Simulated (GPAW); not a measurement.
# Fe5 on Ru4 0001: parallel and opposed starts, part 2 of 2

Aim: find out whether Fe5 on Ru4 0001 carries moments, and which collinear order costs least.

GPAW 26.7.0; PBE; plane waves with GPAW's PAW setups, scalar-relativistic.

So far. Step 2 (Start 1: ferro +++++): After 85 cycles the largest moment stands at 2.75 μB.

### Step 3. Run 2 (ferri ++++-)

Another pattern of signs weighs the neighbour shells otherwise.

Contents of order2.py:

```python
import json
import numpy as np
from ase import Atoms
from ase.parallel import paropen, parprint
from gpaw import GPAW

atoms = Atoms(['Ru', 'Ru', 'Ru', 'Ru', 'Fe', 'Fe', 'Fe', 'Fe', 'Fe'],
    cell=[[2.706, 0.0, 0.0],
         [-1.353, 2.343465, 0.0],
         [0.0, 0.0, 27.879735]],
    scaled_positions=[[0.0, 0.0, 0.21521],
         [0.333333, 0.666667, 0.292134],
         [0.0, 0.0, 0.369059],
         [0.333333, 0.666667, 0.445983],
         [0.0, 0.0, 0.517817],
         [0.333333, 0.666667, 0.58456],
         [0.0, 0.0, 0.651303],
         [0.333333, 0.666667, 0.718047],
         [0.0, 0.0, 0.78479]],
    pbc=True,
    magmoms=[0.0, 0.0, 0.0, 0.0, 2.6, 2.6, 2.6, 2.6, -2.6])
atoms.calc = GPAW(mode={'name': 'pw', 'ecut': 450},
    xc='PBE',
    kpts={'size': (18, 18, 1), 'gamma': True},
    occupations={'name': 'fermi-dirac', 'width': 0.05},
    convergence={'density': 1e-05, 'energy': 1e-05},
    maxiter=200,
    mixer={'name': 'pulay', 'beta': 0.03, 'nmaxold': 8, 'weight': 100},
    symmetry={'tolerance': 1e-4},
    txt='order2.txt')
e = atoms.get_potential_energy(force_consistent=True)
res = {'free_energy': e, 'energy_sigma0': atoms.get_potential_energy(), 'fermi_energy': atoms.calc.get_fermi_level()}
res['moments'] = atoms.get_magnetic_moments().tolist()
res['total'] = atoms.get_magnetic_moment()
parprint('site moments (muB):', np.round(res['moments'], 3))
parprint(f"total moment: {res['total']:.3f} muB")
parprint(f'free energy: {e:.6f} eV')
atoms.calc.write('order2.gpw')
with paropen('results.json', 'w') as f:
    json.dump(res, f)
```

On the command line:

```console
> OMP_NUM_THREADS=1 mpirun -n 4 gpaw python order2.py > order2.log
```

Numbers of over 12 decimals in the logs are rounded to 6 here.

The program printed:

```text
site moments (muB): [-0.003  0.039 -0.053 -0.141  2.049  2.287  2.297  0.726 -2.575]
total moment: 4.639 muB
free energy: -79.207492 eV

--- order2.txt ---
Input parameters:
  mode=PW(ecut=450),
  convergence={'density': 1e-05, 'energy': 1e-05},
  kpts=MonkhorstPack(size=(18, 18, 1), gamma=True),
  maxiter=200,
  mixer=Pulay(name='pulay', nmaxold=8, beta=0.03, weight=100, sigma=0.015, g_ss=None),
  occupations=Occupations(name='fermi-dirac', width=0.05),
  symmetry=Symmetry(tolerance=0.0001),
  xc=XC(name='PBE')

Diagonalizing LCAO Hamiltonian
Converting LCAO to pw mode

       Fe

        Fe

       Fe
        Fe

       Fe

        Ru

       Ru

        Ru

       Ru

Atoms  # Å, Bohr magnetons
|   | symbol |         x |        y |         z |    initial magnetic moments |
|---|--------|-----------|----------|-----------|-----------------------------|
| 0 |     Ru |  0.000000 | 0.000000 |  5.999998 | ( 0.0000,  0.0000,  0.0000) |
| 1 |     Ru | -0.000001 | 1.562311 |  8.144619 | ( 0.0000,  0.0000,  0.0000) |
| 2 |     Ru |  0.000000 | 0.000000 | 10.289267 | ( 0.0000,  0.0000,  0.0000) |
| 3 |     Ru | -0.000001 | 1.562311 | 12.433888 | ( 0.0000,  0.0000,  0.0000) |
| 4 |     Fe |  0.000000 | 0.000000 | 14.436601 | ( 0.0000,  0.0000,  2.6000) |
| 5 |     Fe | -0.000001 | 1.562311 | 16.297378 | ( 0.0000,  0.0000,  2.6000) |
| 6 |     Fe |  0.000000 | 0.000000 | 18.158155 | ( 0.0000,  0.0000,  2.6000) |
| 7 |     Fe | -0.000001 | 1.562311 | 20.018960 | ( 0.0000,  0.0000,  2.6000) |
| 8 |     Fe |  0.000000 | 0.000000 | 21.879737 | ( 0.0000,  0.0000, -2.6000) |

Unit cell  # Å
| periodic |         x |        y |         z |   lengths |     angles |
|----------|-----------|----------|-----------|-----------|------------|
|      yes |  2.706000 | 0.000000 |  0.000000 |  2.706000 |  90.000000 |
|      yes | -1.353000 | 2.343465 |  0.000000 |  2.706000 |  90.000000 |
|      yes |  0.000000 | 0.000000 | 27.879735 | 27.879735 | 119.999997 |

Number of symmetries: 6

BZ-sampling:
  Number of BZ points: 324
  Number of IBZ points: 37

  Monkhorst-Pack size: [18, 18, 1]
  Monkhorst-Pack shift: [0.027778, 0.027778, 0.0]

Plane wave coefficients: 3877
Cutoff: 450.000000 eV

Spin-components: 2 (collinear spins)
Bands:           72
Projectors:      54
Spin-degeneracy: 1
Datatype:        complex128

Parallelization:
  kpt:    4
  domain: 1
  band:   1

Density:
  Valence electrons: 104.0
  Components: 2
  Grid points: [ 14  14 140]
  Charge: 0.0  # |e|

Potential:
  Grid points: [ 14  14 140]

[... setups left out ...]
Reference energy: -666077.772931  # eV

eigensolver:
  PPCG
  Converge bands: occupied
  niter=2

density mixing:
  Pulay-Mixer
  Linear mixing parameters: 0.03
  Old densities: 8
  Fourier metric: weight=100, sigma=0.015

occupation numbers:
  Fermi-Dirac:
    width: 0.0500  # eV

poisson solver:
  ecut: 3600.000000  # eV

xc functional:
  name: PBE with 2 nearest neighbor stencil

convergence criteria:
- Maximum integral of absolute [dens]ity change: 1e-05 electrons / valence electron
- Maximum [total energy] change in last 3 cyles: 1e-05 eV / valence electron
- Maximum integral of absolute [eigenst]ate change: 4e-08 eV^2 / valence electron
maximum number of iterations: 200

SCF iterations
|iter     |      energy | eigst |  dens |  magmom |
|---------|-------------|-------|-------|---------|
|iter:   1|       0s | -106.184583 | +0.30 |       |  +7.8123|
|iter:   2|      10s | -745.626137 | +1.69 | -0.49 |  +7.6626|
|iter:   3|      21s | -144.053422 | +0.87 | -0.15 |  +7.5986|
|iter:   4|      31s |  -87.644817 | +0.56 | -0.51 |  +7.6106|
|iter:   5|      41s |  -88.911678 | -0.16 | -0.77 |  +7.6082|
|iter:   6|      52s |  -89.893601 | -1.33 | -0.82 |  +7.6018|
|iter:   7|      62s |  -85.201754 | -2.21 | -0.80 |  +7.5774|
|iter:   8|      72s |  -85.387983 | -2.63 | -0.93 |  +7.5448|
|iter:   9|      83s |  -82.408583 | -2.14 | -0.91 |  +7.4654|
|iter:  10|      93s |  -82.306289 | -2.18 | -1.02 |  +7.3813|
[... 116 iterations left out ...]
|iter: 127|    1208s |  -79.155791c| -8.16c| -4.79 |  +4.6420|
|iter: 128|    1213s |  -79.155788c| -8.02c| -4.80 |  +4.6413|
|iter: 129|    1218s |  -79.155787c| -8.26c| -4.80 |  +4.6414|
|iter: 130|    1222s |  -79.155784c| -7.62c| -4.85 |  +4.6403|
|iter: 131|    1227s |  -79.155782c| -8.08c| -4.85 |  +4.6397|
|iter: 132|    1232s |  -79.155780c| -8.30c| -4.88 |  +4.6392|
|iter: 133|    1237s |  -79.155779c| -8.40c| -4.93 |  +4.6386|
|iter: 134|    1241s |  -79.155779c| -8.58c| -4.95 |  +4.6386|
|iter: 135|    1246s |  -79.155779c| -9.13c| -4.98 |  +4.6387|
|iter: 136|    1251s |  -79.155778c| -8.22c| -5.01c|  +4.6389|

Converged in 136 steps
Energy contributions relative to reference atoms: (reference = -666077.772931)

Energy contributions:
  Kinetic:          16.033509
  Coulomb:         -26.438704
  Zero:             -0.001841
  External:          0.000000
  Xc:              -68.697029
  Entropy:          -0.103427
  Spinorbit:         0.000000
  ----------------------------
  Free energy:     -79.207492
  Extrapolated:    -79.155778

dipole moment: (-29.913181, -27.482027, 0.061014)  # |e|*Ang

Total magnetic moment: (0.000000, 0.000000, 4.638853)

Local magnetic moments
|        x |        y |         z |
|----------|----------|-----------|
| 0.000000 | 0.000000 | -0.003277 |  # Ru   0
| 0.000000 | 0.000000 |  0.038888 |  # Ru   1
| 0.000000 | 0.000000 | -0.052520 |  # Ru   2
| 0.000000 | 0.000000 | -0.140584 |  # Ru   3
| 0.000000 | 0.000000 |  2.048540 |  # Fe   4
| 0.000000 | 0.000000 |  2.286584 |  # Fe   5
| 0.000000 | 0.000000 |  2.297003 |  # Fe   6
| 0.000000 | 0.000000 |  0.725883 |  # Fe   7
| 0.000000 | 0.000000 | -2.575303 |  # Fe   8

Fermi level: 5.746
Eigenvalues  # (at kpt = [-0.000, -0.000, 0.000])
| band index |      eig [eV] | occ [0-1] |      eig [eV] | occ [0-1] |
|------------|---------------|-----------|---------------|-----------|
|          0 |       -67.445 |     1.000 |       -67.426 |     1.000 |
|        ... |               |           |               |           |
|         49 |         4.613 |     1.000 |         5.360 |     1.000 |
|         50 |         4.828 |     1.000 |         5.583 |     0.963 |
|         51 |         5.003 |     1.000 |         5.624 |     0.920 |
|         52 |         5.003 |     1.000 |         5.624 |     0.919 |
|         53 |         5.284 |     1.000 |         5.699 |     0.718 |
|         54 |         5.284 |     1.000 |         5.699 |     0.718 |
|         55 |         5.491 |     0.994 |         6.084 |     0.001 |
|         56 |         5.491 |     0.994 |         6.173 |     0.000 |
|         57 |         5.736 |     0.547 |         6.174 |     0.000 |
|         58 |         5.862 |     0.089 |         6.406 |     0.000 |
|         59 |         6.001 |     0.006 |         6.522 |     0.000 |
|         60 |         6.001 |     0.006 |         6.522 |     0.000 |
|         61 |         6.391 |     0.000 |         6.670 |     0.000 |
|         62 |         6.391 |     0.000 |         6.819 |     0.000 |
|         63 |         6.584 |     0.000 |         6.819 |     0.000 |
|        ... |               |           |               |           |
|         71 |        10.214 |     0.000 |        10.176 |     0.000 |

No gap
No difference between direct/indirect transitions
```

The job ended after 21 min (4 MPI ranks of Arm Neoverse V1, shared host; peak memory 1.3 GiB).

Spin moment in the augmentation sphere by atom:

| atom | spin moment in the augmentation sphere (μB) |
| --- | --- |
| Ru1 | 0.00 |
| Ru2 | 0.04 |
| Ru3 | -0.05 |
| Ru4 | -0.14 |
| Fe5 | 2.05 |
| Fe6 | 2.29 |
| Fe7 | 2.30 |
| Fe8 | 0.73 |
| Fe9 | -2.58 |

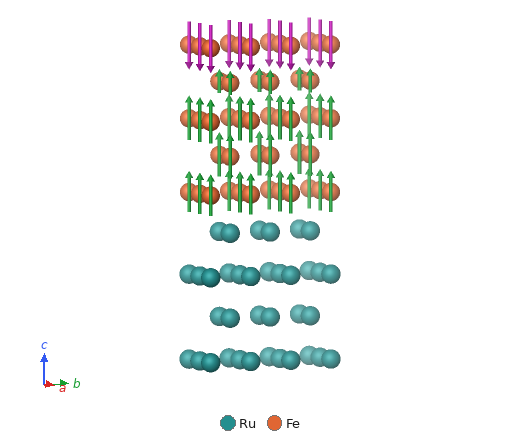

Spin moment in the augmentation sphere as arrows, the longest 2.58 μB. Up and down stand for the sign. Arrows give size and sign along the axis of quantisation, drawn up and down the page. Each arrow also spans its atom, so small moments look longer than they are. The two directions have two colours. 2×3×1 cells are drawn. Some periodic images of atoms are drawn too.

This step gave:

```yaml
magnetization: 4.639 μB
final_state: ferrimagnetic
```

It lies 21.3 meV a seeded atom over the first start, and its largest moment is 2.58 μB against 2.75 μB.

### Step 4. Ranking

These are free energies at a smearing of 0.05 eV, so its entropy term is in the differences. They are divided by the number of seeded atoms, so that cells of unlike size compare.

Orders:

| start | final state | typed order kept | energy over the lowest (meV a seeded atom) | largest site moment (μB) | net moment (μB a primitive cell) | mesh matched | CPU time (s) |
| --- | --- | --- | --- | --- | --- | --- | --- |
| ferro +++++ | ferromagnetic | yes | 0 | 2.75 | 11.39 | yes | 3150 |
| ferri ++++- | ferrimagnetic | yes | 21.27 | 2.575 | 4.639 | yes | 5083 |

### Step 5. What came out

- lowest state found: ferromagnetic (typed ferro +++++)
- largest site moment: 2.75 μB
- next state: ferrimagnetic, 21.3 meV a seeded atom higher

What this shows: The lowest state found is ferromagnetic, reached from the start ferro +++++, with moments up to 2.75 μB. The next state costs 21 meV a seeded atom. Only 2 starts are shown; other collinear patterns, canted and longer-period orders are not.

[Logs and program files are shortened in this print: banners, set-up blocks, solver, clock and traceback lines can be left out without a mark of their own.]

[Logs are printed without paths, hosts, clocks, repeated set-up lines and the standing remarks that a program may print on its own settings, such as how far it seeks lower states.]

[Hosts, paths, dates, database ids (printed as entryN), source tags and the programs' standing remarks are cut or masked in the printed files.]

[Where a cell is said to come from a database of computed structures, the database is the Materials Project.]
